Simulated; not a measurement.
# Simulated STM of V monolayer on Hf(0001), started ferromagnetic

What would an STM show on V monolayer on Hf(0001), started ferromagnetic at several biases?

Method: plane-wave DFT, PBE, built-in PAW, in the first sound run; inputs show where later runs differ.

In doubt: warnings of the run leave room for a lower electronic state, so energies may not be the lowest and differences between runs may mislead.

## Step 1: The structure

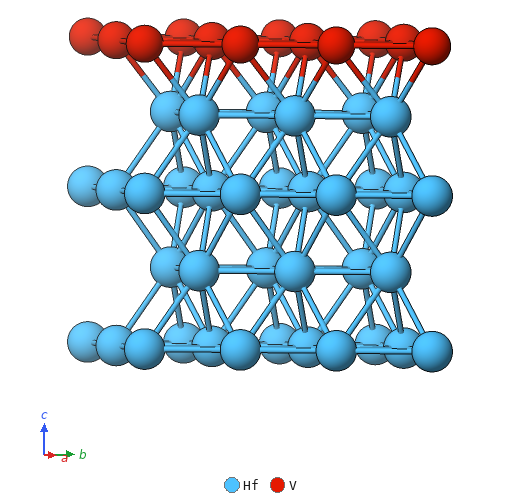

The starting structure, seen from the side, with the c axis up (hafnium blue, vanadium red). 1×3×1 cells are drawn. Some periodic images of atoms are drawn too.

The cell holds 10 atoms: 8 Hf and 2 V. Its edges and angles: a = 6.400 Å, b = 3.200 Å, c = 26.934 Å, α = 90.0°, β = 90.0°, γ = 60.0°. Vacuum lies along c.

## Step 2: Relaxing the slab

The structure is relaxed first, because levels and dipoles at a surface follow the positions of the outer atoms.

Contents of input.yaml:

```yaml
crystal:
  lattice:
    - [6.4, 0.0, 0.0]
    - [1.6, 2.7712812921, 0.0]
    - [0.0, 0.0, 26.9338752]
  atoms:
    - { symbol: Hf, position: [0.0, 0.0, 0.3155877102] }
    - { symbol: Hf, position: [0.5, 0.0, 0.3155877102] }
    - { symbol: Hf, position: [0.33333333, 0.66666667, 0.4095660174] }
    - { symbol: Hf, position: [0.83333333, 0.66666667, 0.4095660174] }
    - { symbol: Hf, position: [0.0, 0.0, 0.5035443247] }
    - { symbol: Hf, position: [0.5, 0.0, 0.5035443247] }
    - { symbol: Hf, position: [0.33333333, 0.66666667, 0.597522632] }
    - { symbol: Hf, position: [0.83333333, 0.66666667, 0.597522632] }
    - { symbol: V, position: [0.0, 0.0, 0.6844122898], spin: 3.0 }
    - { symbol: V, position: [0.5, 0.0, 0.6844122898], spin: 3.0 }
magnetization:
  spin_polarized: true
kpoints:
  mp_grid: { grid: [5, 10, 1] }
hamiltonian:
  xc: pbe
scf:
  occupations: { method: fermi_dirac, width: 0.1 }
  convergence: { dr2_threshold: 1.0e-08 }
efield:
  axis: 3
  dipole_correction: true
  ramp_position: 0.97
  ramp_width: 0.06
relax:
  f_tol: 0.015
  max_steps: 90
  constraints: [{ sites: [0, 1, 2, 3] }]
output:
  write_potential: true
  write_density: true
  volumetric_format: npy
```

Launch:

```sh
$ dft run input.yaml --threads 4 --pin off --max-ram 6144MiB --backend cpu --events-out ev --progress --plain --runs-dir out
```

Numbers of over 12 decimals in the logs are rounded to 6 here.

The log of the run:

```text
Engine: dft, x86_64-unknown-linux-gnu
Pseudopotentials: kind: paw
Pseudopotential: Hf, paw, valence charge 26, recommended cutoff 420 eV (normal), Hf.paw
Pseudopotential: V, paw, valence charge 13, recommended cutoff 420 eV (normal), V.paw
Functional definition: PBE
  parameter kappa = 0.804
  parameter beta = 0.066725
  exchange = pbe_x(kappa = kappa, mu = beta*pi^2/3)
  correlation = pbe_c(beta = beta)
Crystal: 10 atoms, lattice volume = 477.705 Å³
Basis set: ecut = 420 eV, 9399 PW (Γ), exchange–correlation on 90×48×384 points (8 copies of the dense FFT grid, shifted against one another)
Bands: 144, of which v1, the nominal top of the filled ones, is band 117 counted from 1 (116 counted from 0)
Symmetry: 4 space group operations
k-points: 18 of 50 (time reversal used)
Non-local potential: Hf, projectors of the file, l = 0: 3, l = 1: 2, l = 2: 2, l = 3: 3
Non-local potential: V, projectors of the file, l = 0: 3, l = 1: 2, l = 2: 3, l = 3: 1
PAW form: soft (Blöchl's): semilocal exchange-correlation on the pseudo side does not see the compensation charge
PAW one-centre angular grid: Hf, 590 points (default); XC on 64 Gauss nodes
PAW one-centre angular grid: V, 590 points (default); XC on 64 Gauss nodes
Initial density: superposition of atomic densities (neutral atoms: chi_scale 0, normalization atom)
Starting moments: Σ|m| = 6 μB on 2 of 10 sites
Initial wavefunctions: pseudopotential atomic-orbital guess
Functional: x = pbe(κ = 0.804, μ = 0.219515), c = pbe(β = 0.066725)
SCF iter   1: F=—  HF=-131593.645522 eV  |F-HF|=—  |Δ(HF+E_count)|=         —  Δρ=1.84e-2 (↑1.84e-2 ↓1.67e-2)  dr2=8.74e1  dr2_m=3.30e-1  M=5.503 μB ∫|m|=6.014 μB  β_m=1.00  ethr=3.10e-3  p=0.000 e·Å  D=5.99e-7 V/Å  ΔV_dip=-0.00 eV  dr2_dipole=1.60e1  V_vac-E_F(+/−)=6.76/6.76 eV  ⟨swp⟩=6.6  Hψ=17236  notcnv=0  defer=14
Mixer restart at iter 1: flushing history
efield: sawtooth ramp at fractional position 0.9700 (set: `efield.ramp_position`, or a place that a band, a saddle search or an elastic batch's reference lends), width 0.0600; the density the first Hamiltonian is built on has a dipole p = 0.000 e·Å; the dipole correction subtracts the counter field D = 5.99e-7 V/Å, which shifts the + side's vacuum level by -0.00 eV against the − side's; the planar-averaged density in the ramp window peaks in size at 1.3e-6 e/Å³
preconditioner: auto → LDOS  [metal: Δε(μ)=0.026 eV  Ē_g=15.842 eV  σ=0.100 eV  W_gap=0.06  n_scr=126 (ndim 8)  ℏωp=24.1 eV  f_vac=0.494  D(μ)=13.70/eV (n_scr^D=76)]
spin=Collinear: LDOS preconditioning applied to the charge; magnetization (m = ρ↑ − ρ↓) channel mixes plain (no charge-response kernel on spin).
SCF iter   2: F=—  HF=-131591.030970 eV  |F-HF|=—  |Δ(HF+E_count)|=    2.61e0  Δρ=1.04e-2 (↑1.04e-2 ↓1.00e-2)  dr2=3.12e1  dr2_m=1.24e-2  M=5.506 μB ∫|m|=6.273 μB  β_m=0.48  ethr=3.10e-3  p=-0.010 e·Å  D=-3.91e-3 V/Å  ΔV_dip=0.11 eV  dr2_dipole=4.63e0  V_vac-E_F(+/−)=5.59/5.48 eV  ⟨swp⟩=2.4  Hψ=7272  notcnv=0  defer=110
density mixer auto → msr1: a metal under ldos (density of states about μ 1.51 of a free-electron gas's, 126 screened modes)
SCF iter   3: F=—  HF=-131590.022378 eV  |F-HF|=—  |Δ(HF+E_count)|=    1.01e0  Δρ=7.56e-3 (↑5.51e-3 ↓7.56e-3)  dr2=1.11e1  dr2_m=8.92e-2  M=5.364 μB ∫|m|=6.437 μB  β_m=0.53  ethr=3.10e-3  p=-0.007 e·Å  D=-2.80e-3 V/Å  ΔV_dip=0.08 eV  dr2_dipole=6.86e0  V_vac-E_F(+/−)=3.85/3.77 eV  ⟨swp⟩=3.1  Hψ=6892  notcnv=0  defer=110
SCF iter   4: F=—  HF=-131589.980415 eV  |F-HF|=—  |Δ(HF+E_count)|=   4.20e-2  Δρ=3.73e-3 (↑2.97e-3 ↓3.73e-3)  dr2=1.62e0  dr2_m=1.91e-2  M=5.346 μB ∫|m|=6.395 μB  β_m=0.67  ethr=3.10e-3  p=0.035 e·Å  D=1.33e-2 V/Å  ΔV_dip=-0.36 eV  dr2_dipole=1.09e0  V_vac-E_F(+/−)=3.85/4.21 eV  ⟨swp⟩=2.3  Hψ=6096  notcnv=0  defer=81
SCF iter   5: F=—  HF=-131590.053482 eV  |F-HF|=—  |Δ(HF+E_count)|=   7.31e-2  Δρ=1.34e-3 (↑1.31e-3 ↓1.34e-3)  dr2=5.21e-2  dr2_m=9.21e-4  M=5.306 μB ∫|m|=6.346 μB  β_m=0.52  ethr=6.91e-4  p=0.069 e·Å  D=2.63e-2 V/Å  ΔV_dip=-0.71 eV  dr2_dipole=7.72e-3  V_vac-E_F(+/−)=3.73/4.44 eV  ⟨swp⟩=2.5  Hψ=8090  notcnv=0  defer=82
SCF iter   6: F=—  HF=-131590.026525 eV  |F-HF|=—  |Δ(HF+E_count)|=         —  Δρ=5.37e-4 (↑5.35e-4 ↓5.37e-4)  dr2=1.58e-2  dr2_m=5.55e-4  M=5.279 μB ∫|m|=6.328 μB  β_m=0.52  ethr=2.23e-5  p=0.073 e·Å  D=2.76e-2 V/Å  ΔV_dip=-0.74 eV  dr2_dipole=5.52e-3  V_vac-E_F(+/−)=3.67/4.42 eV  ⟨swp⟩=2.1  Hψ=8886  notcnv=0  defer=82
SCF iter   7: F=—  HF=-131590.026554 eV  |F-HF|=—  |Δ(HF+E_count)|=   2.94e-5  Δρ=2.99e-4 (↑2.99e-4 ↓2.77e-4)  dr2=7.55e-4  dr2_m=2.12e-4  M=5.271 μB ∫|m|=6.328 μB  β_m=0.74  ethr=6.74e-6  p=0.073 e·Å  D=2.78e-2 V/Å  ΔV_dip=-0.75 eV  dr2_dipole=1.51e-4  V_vac-E_F(+/−)=3.64/4.39 eV  ⟨swp⟩=2.1  Hψ=7307  notcnv=0  defer=82
SCF iter   8: F=—  HF=-131590.027752 eV  |F-HF|=—  |Δ(HF+E_count)|=   1.20e-3  Δρ=1.64e-4 (↑1.64e-4 ↓1.44e-4)  dr2=3.74e-4  dr2_m=8.41e-5  M=5.253 μB ∫|m|=6.312 μB  β_m=0.70  ethr=3.23e-7  p=0.073 e·Å  D=2.78e-2 V/Å  ΔV_dip=-0.75 eV  dr2_dipole=1.68e-5  V_vac-E_F(+/−)=3.62/4.37 eV  ⟨swp⟩=2.6  Hψ=10090  notcnv=0  defer=82
SCF iter   9: F=—  HF=-131590.027841 eV  |F-HF|=—  |Δ(HF+E_count)|=   8.93e-5  Δρ=7.78e-5 (↑7.78e-5 ↓6.77e-5)  dr2=2.94e-4  dr2_m=1.77e-5  M=5.248 μB ∫|m|=6.306 μB  β_m=0.72  ethr=1.60e-7  p=0.073 e·Å  D=2.76e-2 V/Å  ΔV_dip=-0.74 eV  dr2_dipole=7.51e-5  V_vac-E_F(+/−)=3.62/4.37 eV  ⟨swp⟩=2.0  Hψ=8951  notcnv=0  defer=82
SCF iter  10: F=—  HF=-131590.027856 eV  |F-HF|=—  |Δ(HF+E_count)|=   1.48e-5  Δρ=3.34e-5 (↑3.34e-5 ↓3.22e-5)  dr2=3.88e-4  dr2_m=5.42e-7  M=5.243 μB ∫|m|=6.300 μB  β_m=0.63  ethr=1.26e-7  p=0.072 e·Å  D=2.74e-2 V/Å  ΔV_dip=-0.74 eV  dr2_dipole=2.49e-4  V_vac-E_F(+/−)=3.62/4.36 eV  ⟨swp⟩=2.1  Hψ=7698  notcnv=0  defer=82
SCF iter  11: F=—  HF=-131590.027846 eV  |F-HF|=—  |Δ(HF+E_count)|=   9.72e-6  Δρ=8.41e-6 (↑8.41e-6 ↓6.36e-6)  dr2=1.56e-6  dr2_m=8.84e-8  M=5.245 μB ∫|m|=6.301 μB  β_m=0.63  ethr=1.26e-7  p=0.073 e·Å  D=2.75e-2 V/Å  ΔV_dip=-0.74 eV  dr2_dipole=1.51e-7  V_vac-E_F(+/−)=3.62/4.37 eV  ⟨swp⟩=1.1  Hψ=5186  notcnv=0  defer=82
SCF iter  12: F=—  HF=-131590.027847 eV  |F-HF|=—  |Δ(HF+E_count)|=   5.34e-7  Δρ=7.00e-6 (↑7.00e-6 ↓2.79e-6)  dr2=7.33e-7  dr2_m=8.31e-8  M=5.245 μB ∫|m|=6.301 μB  β_m=0.67  ethr=6.68e-10  p=0.073 e·Å  D=2.75e-2 V/Å  ΔV_dip=-0.74 eV  dr2_dipole=1.77e-7  V_vac-E_F(+/−)=3.63/4.37 eV  ⟨swp⟩=3.2  Hψ=11098  notcnv=0  defer=82
[...]
SCF iter   8: F=—  HF=-131590.326888 eV  |F-HF|=—  |Δ(HF+E_count)|=   6.36e-8  Δρ=2.47e-6 (↑2.43e-6 ↓2.47e-6)  dr2=3.79e-8  dr2_m=2.37e-8  M=4.411 μB ∫|m|=5.510 μB  β_m=0.83  ethr=1.60e-10  p=0.081 e·Å  D=3.08e-2 V/Å  ΔV_dip=-0.83 eV  dr2_dipole=1.77e-8  V_vac-E_F(+/−)=3.53/4.36 eV  ⟨swp⟩=2.0  Hψ=9155  notcnv=0  defer=83
SCF iter   9: F=—  HF=-131590.326888 eV  |F-HF|=—  |Δ(HF+E_count)|=   2.10e-7  Δρ=2.26e-6 (↑2.26e-6 ↓1.97e-6)  dr2=8.11e-9  dr2_m=1.78e-8  M=4.410 μB ∫|m|=5.511 μB  β_m=0.91  ethr=1.62e-11  p=0.081 e·Å  D=3.08e-2 V/Å  ΔV_dip=-0.83 eV  dr2_dipole=1.86e-9  V_vac-E_F(+/−)=3.53/4.36 eV  ⟨swp⟩=2.8  Hψ=9782  notcnv=0  defer=83
SCF iter  10: F=—  HF=-131590.326888 eV  |F-HF|=—  |Δ(HF+E_count)|=   1.02e-7  Δρ=1.77e-6 (↑1.77e-6 ↓1.64e-6)  dr2=9.32e-9  dr2_m=1.22e-8  M=4.410 μB ∫|m|=5.512 μB  β_m=0.96  ethr=3.47e-12  p=0.081 e·Å  D=3.08e-2 V/Å  ΔV_dip=-0.83 eV  dr2_dipole=3.43e-9  V_vac-E_F(+/−)=3.53/4.36 eV  ⟨swp⟩=3.0  Hψ=10416  notcnv=0  defer=83
SCF iter  11: F=—  HF=-131590.326888 eV  |F-HF|=—  |Δ(HF+E_count)|=   1.23e-7  Δρ=1.35e-6 (↑1.35e-6 ↓1.35e-6)  dr2=1.67e-8  dr2_m=7.29e-9  M=4.409 μB ∫|m|=5.513 μB  β_m=0.98  ethr=3.47e-12  p=0.081 e·Å  D=3.08e-2 V/Å  ΔV_dip=-0.83 eV  dr2_dipole=3.42e-9  V_vac-E_F(+/−)=3.53/4.36 eV  ⟨swp⟩=3.3  Hψ=10404  notcnv=0  defer=83
SCF iter  12: F=—  HF=-131590.326889 eV  |F-HF|=—  |Δ(HF+E_count)|=   1.62e-7  Δρ=8.31e-7 (↑8.31e-7 ↓6.93e-7)  dr2=1.91e-8  dr2_m=1.42e-9  M=4.406 μB ∫|m|=5.515 μB  β_m=0.84  ethr=3.47e-12  p=0.081 e·Å  D=3.08e-2 V/Å  ΔV_dip=-0.83 eV  dr2_dipole=1.09e-9  V_vac-E_F(+/−)=3.53/4.36 eV  ⟨swp⟩=3.9  Hψ=13520  notcnv=0  defer=83
SCF iter  13: F=—  HF=-131590.326889 eV  |F-HF|=—  |Δ(HF+E_count)|=   1.40e-8  Δρ=4.33e-7 (↑4.33e-7 ↓3.95e-7)  dr2=1.45e-9  dr2_m=4.89e-10  M=4.406 μB ∫|m|=5.516 μB  β_m=0.82  ethr=3.47e-12  p=0.081 e·Å  D=3.08e-2 V/Å  ΔV_dip=-0.83 eV  dr2_dipole=2.26e-10  V_vac-E_F(+/−)=3.53/4.36 eV  ⟨swp⟩=2.9  Hψ=9977  notcnv=0  defer=83
SCF iter  14: F=-131590.326889 eV  HF=-131590.326889 eV  |F-HF|=2.50e-9  |Δ(HF+E_count)|=   3.20e-9  Δρ=3.11e-7 (↑3.11e-7 ↓2.03e-7)  dr2=2.73e-9  dr2_m=1.63e-10  M=4.405 μB ∫|m|=5.516 μB  ethr=1.00e-12  p=0.081 e·Å  D=3.08e-2 V/Å  ΔV_dip=-0.83 eV  dr2_dipole=6.64e-10  V_vac-E_F(+/−)=3.53/4.36 eV  ⟨swp⟩=6.4  Hψ=34074  notcnv=0
SCF 4 converged in 14 iterations: F = -131590.326889 eV  dr2 = 2.73e-9
relax step   4: F+E_penalty+E_count = -131590.32688861 eV  Δ(F+E_penalty+E_count) = -2.434e-3 eV  max|allowed force component| = 4.602e-3 eV/Å  Δτ_max = 0.0116 Å  (14 SCF iters, accepted)
NSCF: frozen V_eff on 18 k-points
the band table was solved once a step of the walk had ended and its energy, with any forces and stress, was formed, with the checks that follow a solve (21308 applications of the Hamiltonian). They found nothing against the state; the energy, forces and stress were not computed again (output.eigenvalues in the input reference)
WARN: The output density's exchange-correlation potential varies sharply where the density is thin. Do not read a vacuum level from v_tot or v_xc, or from such a field of the output density. On a cell that repeats whose density bears no net charge and no dipole along the vacuum's axis use v_es (v_loc + v_h of the components); under efield.dipole_correction with no amplitude use v_es + v_field, which holds any externa [...]
WARN: an SCF from antiferromagnetic starting moments (0.00, 0.00, 0.00, 0.00, 0.00, 0.00, 0.00, 0.00, -3.00, 3.00 Bohr magnetons, atom by atom) was not made, by what the run has read of turns of its moments that order reads lower: the deck asks for what bars it, or types moments that do (magnetization.spin_polarized, in the input reference, names some of the keys), or the run goes by scf.lower_state_search: light, the default, which as a rule tries one only behind a close that has lost an order of both signs, or on which an open d or half-filled 4f shell of a PAW file has lost a moment that was set nearer to Hund's than to what is left; [rest of the remark cut]
SCF converged after 14 iterations
Magnetization: 4.4055 μB (119.2027 up, 114.7973 down)
Absolute magnetization: 5.5261 μB (∫|ρ↑−ρ↓|, with the PAW one-centre terms)
Spin contamination: 0.7062 ħ² per cell (⟨S²⟩ above its minimum at these occupations)
Per-site moments (μB) at R_I (Å): [(-0.022752, 1.292666), (-0.022752, 1.292666), (-0.015371, 1.292666), (-0.015371, 1.292666), (0.027039, 1.293715), (0.027039, 1.293715), (-0.067728, 1.139681), (-0.067728, 1.139681), (1.920016, 1.139681), (1.920016, 1.139681)]
Free energy (F): -131590.326889 eV
Harris-Foulkes:  -131590.326889 eV  (|F-HF|=2.50e-9)
Internal energy: -131589.930799 eV  (E = F + TS)
E sigma→0 (E₀):  -131590.128844 eV
Entropy (-TS):   -0.396089 eV (-39.609 meV/atom)
Fermi energy:    6.273243 eV
Dipole field:    D = 0.030863 V/Å  (p = 0.081477 e·Å, saw-weighted, corrected)
Work function:   Φ+ = 3.5298 eV   Φ− = 4.3611 eV
Levels:          The Fermi level and band energies are counted from a zero that moves with the ramp; work functions are not
--- Per-component energies (eV) ---
  E_band       = -3092.113841
  E_kinetic    = 4051.887551
  E_local      = -458100.554397  (includes V_loc(G=0)·N_el)
  E_nonlocal   = -10037.601338
  E_hartree    = 226231.713418
  E_xc         = -2652.788957
  E_vxc        = -2447.930985  (∫ρ·V_xc dr)
  E_paw        = -57651.339868  (= ΣΔE_a)
  E_vpaw       = 10975.197853  (= ΣTr[D̂ρ^β])
  E_aug_tail   = 0.000520  (compensation charges beyond the density's cutoff)
  E_efield     = 0.001257  (sawtooth field / dipole correction)
  E_vefield    = 3.482531  (∫n·V_field dr)
  E_ewald      = 166568.751015
  E_smearing   = -0.396089  (= −TS)
  E_closure    = -0.000000  (closes the sum)
  Σ components = -131590.326889   (vs F -131590.326889, Δ=0.00e0)
--- Forces (eV/Å), atoms counted from 1 ---
  atom   1  Hf    -0.00000003     0.00000001     0.55028345
  atom   2  Hf    -0.00000003     0.00000001     0.55028345
  atom   3  Hf    -0.00000000     0.00000000    -0.54411349
  atom   4  Hf    -0.00000000     0.00000000    -0.54411349
  atom   5  Hf    -0.00000000     0.00000000     0.00233620
  atom   6  Hf    -0.00000000     0.00000000     0.00233620
  atom   7  Hf     0.00000011    -0.00000006    -0.00460240
  atom   8  Hf     0.00000011    -0.00000006    -0.00460240
  atom   9  V     -0.00000003     0.00000002    -0.00391818
  atom  10  V     -0.00000003     0.00000002    -0.00391818
  max |Σ_I F_I| component: 2.89e-5 eV/Å
--- Band table (eV; the first three rows and the last of 36) ---
  k-point 0 ↑: bands = [... 113 lower, 5.8098, 5.8981, 6.1352, 6.1352, 6.2498, 6.6003, 6.6223, 6.7485, ... 23 higher]
  k-point 1 ↑: bands = [... 113 lower, 5.8441, 5.8486, 6.0606, 6.2129, 6.2530, 6.4139, 6.4749, 6.6829, ... 23 higher]
  k-point 2 ↑: bands = [... 113 lower, 5.7304, 5.8064, 5.8333, 5.9133, 5.9682, 6.1549, 6.3401, 6.3664, ... 23 higher]
  k-point 17 ↓: bands = [... 113 lower, 5.8813, 6.0304, 6.0304, 6.6389, 6.6389, 6.9247, 6.9247, 7.1358, ... 23 higher]
--- Relaxed structure (4 steps of the walk, 4 accepted, 0 SCFs on fresh bases) ---
  F+E_penalty+E_count = -131590.32688861 eV   max|allowed force component| = 4.602e-3 eV/Å
  atoms:
    - { symbol: Hf, position: [0.0, 0.0, 0.3155877102] }
    - { symbol: Hf, position: [0.5, 0.0, 0.3155877102] }
    - { symbol: Hf, position: [0.33333333, 0.66666667, 0.4095660174] }
    - { symbol: Hf, position: [0.833333, 0.666667, 0.4095660174] }
    - { symbol: Hf, position: [-1.0218368941611959e-8, 1.021836894161196e-8, 0.503661] }
    - { symbol: Hf, position: [0.500000, 1.021836894161196e-8, 0.503661] }
    - { symbol: Hf, position: [0.333333, 0.666667, 0.601694] }
    - { symbol: Hf, position: [0.833333, 0.666667, 0.601694] }
    - { symbol: V, position: [-1.76532083696502e-8, 1.7653208369650197e-8, 0.677965] }
    - { symbol: V, position: [0.500000, 1.7653208369650197e-8, 0.677965] }
```

Wall time 3.8 min (4 threads of Intel Xeon 6975P-C (Granite Rapids), shared host); peak memory 2.8 GiB; 15 min of CPU time.

Step by step:

```tsv
step	energy less that of the first step (eV)	largest force component (eV/Å)
1	0.0000	0.8632
2	-0.2442	0.4047
3	-0.2966	0.1201
4	-0.2990	0.0046
```

Forces are held to the 4 operations that the run works with; a distortion that breaks them can't arise in this run.

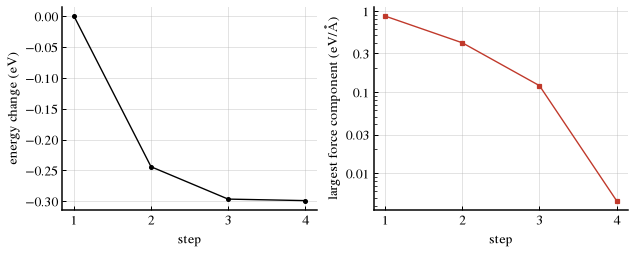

Energy and largest force along the relaxation.

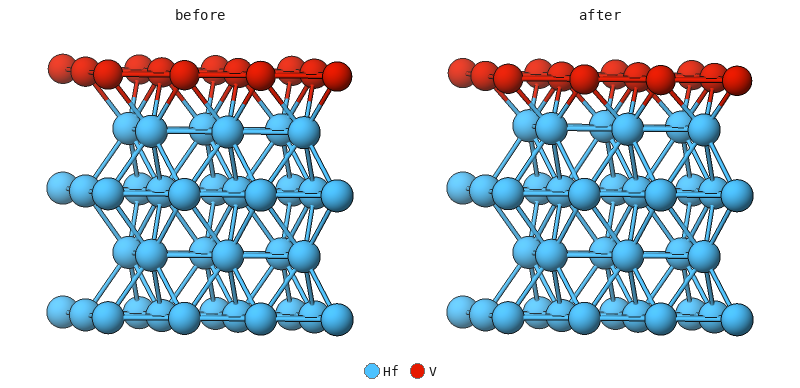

Before and after, at one scale.

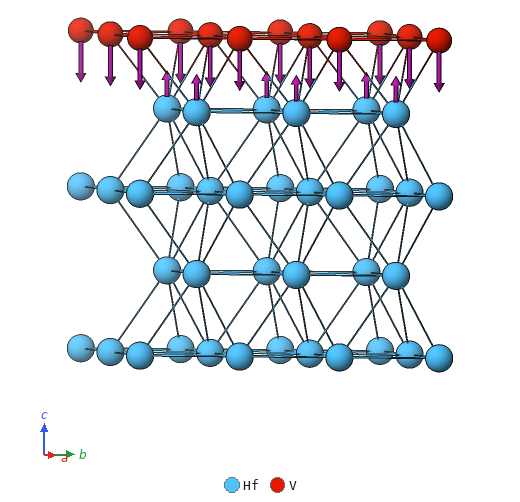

Displacements in the relaxation, exaggerated; the longest in the cell stands for 0.17 Å. 1×3×1 cells are drawn. Some periodic images of atoms are drawn too.

The atoms that moved most (Å):

```tsv
atom	dx	dy	dz	length
V10	0.000	0.000	-0.174	0.174
V9	0.000	0.000	-0.174	0.174
Hf7	0.000	0.000	0.112	0.112
Hf8	0.000	0.000	0.112	0.112
```

The relaxed structure:

```cif
data_structure
_symmetry_space_group_name_H-M 'P 1'
_symmetry_Int_Tables_number 1
_cell_length_a 6.4000
_cell_length_b 3.2000
_cell_length_c 26.9339
_cell_angle_alpha 90.000
_cell_angle_beta 90.000
_cell_angle_gamma 60.000
_cell_volume 477.70
loop_
_atom_site_label
_atom_site_type_symbol
_atom_site_fract_x
_atom_site_fract_y
_atom_site_fract_z
_atom_site_occupancy
Hf1 Hf 0.00000 0.00000 0.31559 1
Hf2 Hf 0.50000 0.00000 0.31559 1
Hf3 Hf 0.33333 0.66667 0.40957 1
Hf4 Hf 0.83333 0.66667 0.40957 1
Hf5 Hf 0.00000 0.00000 0.50366 1
Hf6 Hf 0.50000 0.00000 0.50366 1
Hf7 Hf 0.33333 0.66667 0.60169 1
Hf8 Hf 0.83333 0.66667 0.60169 1
V9 V 0.00000 0.00000 0.67797 1
V10 V 0.50000 0.00000 0.67797 1
```

Numbers from this step:

| Property | Result |
| --- | --- |
| energy at zero smearing | -131590.1288 eV |
| total moment | 4.405 μB |
| work function, upper face | 3.530 eV |
| work function, lower face | 4.361 eV |
| dipole along the normal | 0.08148 e·Å |
| step between the vacuum levels | -0.8313 eV |

Site moment by atom:

```tsv
atom	site moment (μB)
Hf1	-0.02
Hf2	-0.02
Hf3	-0.02
Hf4	-0.02
Hf5	0.03
Hf6	0.03
Hf7	-0.07
Hf8	-0.07
V9	1.92
V10	1.92
```

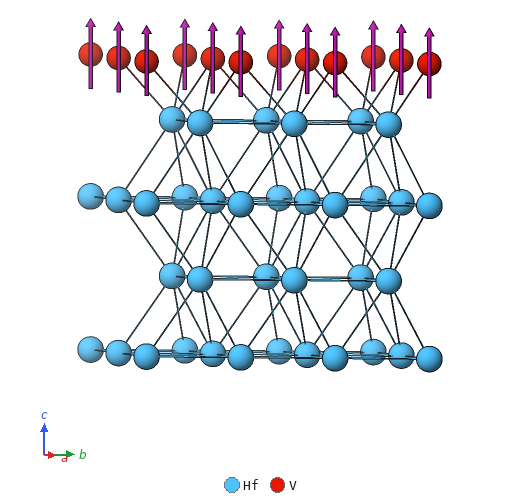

Site moment as arrows, the longest 1.92 μB. Up and down stand for the sign. Arrows give size and sign along the axis of quantisation, drawn up and down the page. Bonds to atoms that aren't drawn are left out. 1×3×1 cells are drawn. Some periodic images of atoms are drawn too.

The relaxation took 4 steps and lowered the energy by 0.30 eV; the largest force on the free atoms ends at 0.0046 eV/Å.

The work function of the upper face is 3.53 eV.

(Continued in part 2 of 3.)

[Logs are printed without paths, hosts, clocks, repeated set-up lines and the standing remarks that a program may print on its own settings, such as how far it seeks lower states.]

[Hosts, paths, dates, database ids (printed as entryN), source tags and the programs' standing remarks are cut or masked in the printed files.]
